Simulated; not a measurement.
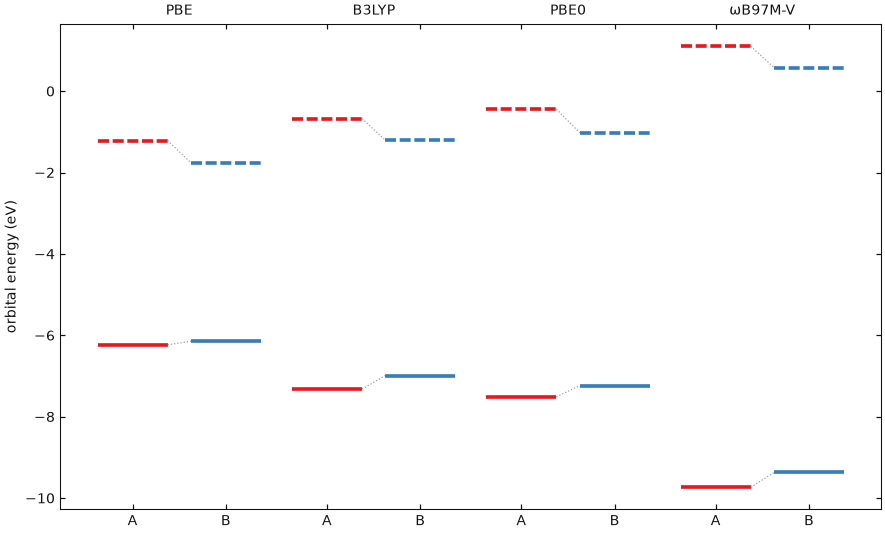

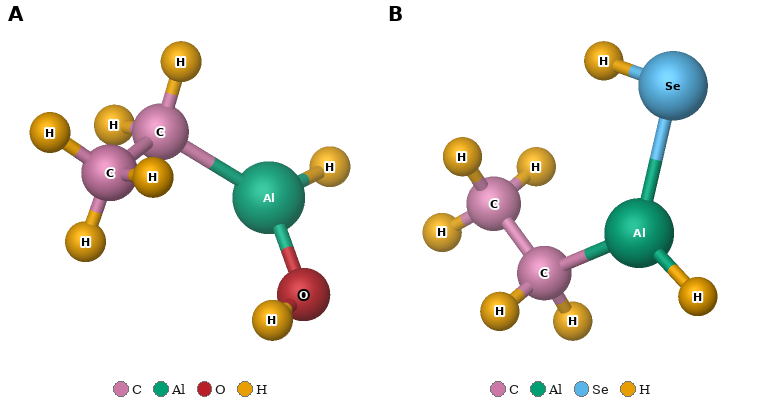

One change: A, C₂H₇AlO (SMILES C[CH2][AlH][OH]), becomes B, C₂H₇AlSe (SMILES C[CH2][AlH][SeH]). OH on Al is replaced by SeH. HOMO (solid) and LUMO (dashed) computed in def2-TZVPP at PBE0-D4/def2-TZVP geometries, both minima by their frequencies, gas phase. Empty levels above zero depend strongly on the basis.

What does the change do to HOMO and LUMO?

PBE: the HOMO rises by 0.09 eV, the LUMO falls by 0.55 eV, and the separation goes from 5.02 to 4.38 eV. B3LYP: the HOMO rises by 0.33 eV, the LUMO falls by 0.53 eV, and the separation goes from 6.65 to 5.78 eV. PBE0: the HOMO rises by 0.28 eV, the LUMO falls by 0.58 eV, and the separation goes from 7.07 to 6.21 eV. ωB97M-V: the HOMO rises by 0.36 eV, the LUMO falls by 0.52 eV, and the separation goes from 10.84 to 9.95 eV.

Do the functionals agree on the effect?

They agree on the direction for both levels; the HOMO shift lies between 0.09 and 0.36 eV and the LUMO shift between −0.58 and −0.52 eV, while the separations themselves differ by up to 5.8 eV between functionals.

Note: one conformer of each flexible molecule.
